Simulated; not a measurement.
System: LiNb3P, space group Pm-3m, 5 atoms in the cell.

```xyz
5
Lattice="4.6569 0.0000 0.0000 0.0000 4.6569 0.0000 0.0000 0.0000 4.6569" Properties=species:S:1:pos:R:3 pbc="T T T"
Li    0.0000    0.0000    0.0000
Nb    2.3285    2.3285    0.0000
Nb    0.0000    2.3285    2.3285
Nb    2.3285    0.0000    2.3285
P     2.3285    2.3285    2.3285
```

Method: DFT PBE, scalar-relativistic, plane waves, PAW, no spin polarisation, 8×8×8 k mesh, 420 eV cutoff, Gaussian smearing of 0.1 eV.

What does the calculation give for the electronic structure? The path is Γ–X–M–Γ–R–X|R–M.

A metal: 2 bands cross the Fermi level along this path. Bands cross the Fermi level on X–M, M–Γ, Γ–R, R–X and R–M, and not on Γ–X. At R the nearest levels lie 0.20 eV below and 0.33 eV above the Fermi level. The density of states at the Fermi level isn't well fixed here: it changes fast, and within 0.3 eV it runs from 2.9 to 8.6 per eV and cell.

The structure is an invented one, so it need not be a known or stable phase.

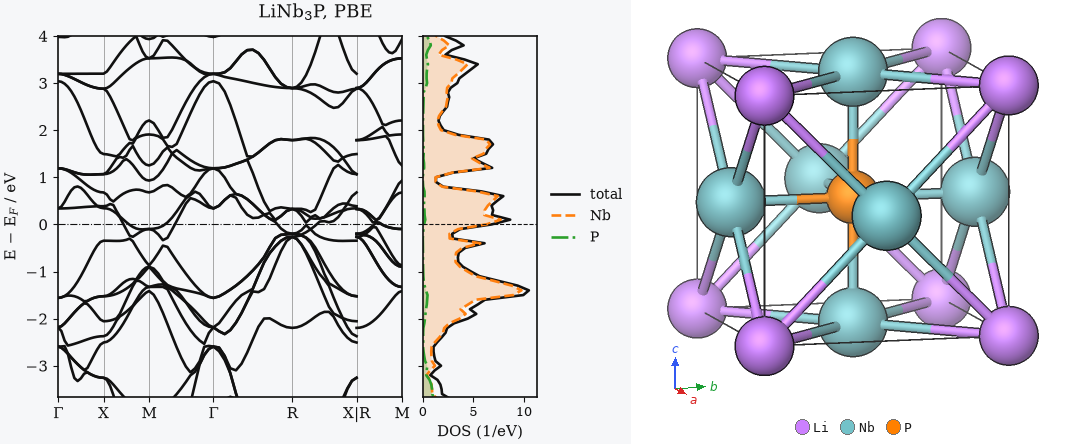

Band structure and density of states, beside the structure. Energies are counted from the Fermi level. The partial curves are projected on Löwdin-orthogonalised atomic shells.

The PBE single point behind this (5 atoms in its input) took 61 s of wall time on one thread of Arm Neoverse V2, with a peak memory of 0.44 GiB. Launch command: `dft run input.yaml --threads 1 --pin off --max-ram 2048MiB --backend cpu --events-out ev --progress --plain --runs-dir out`. The host was shared with other jobs. The program was a development build.
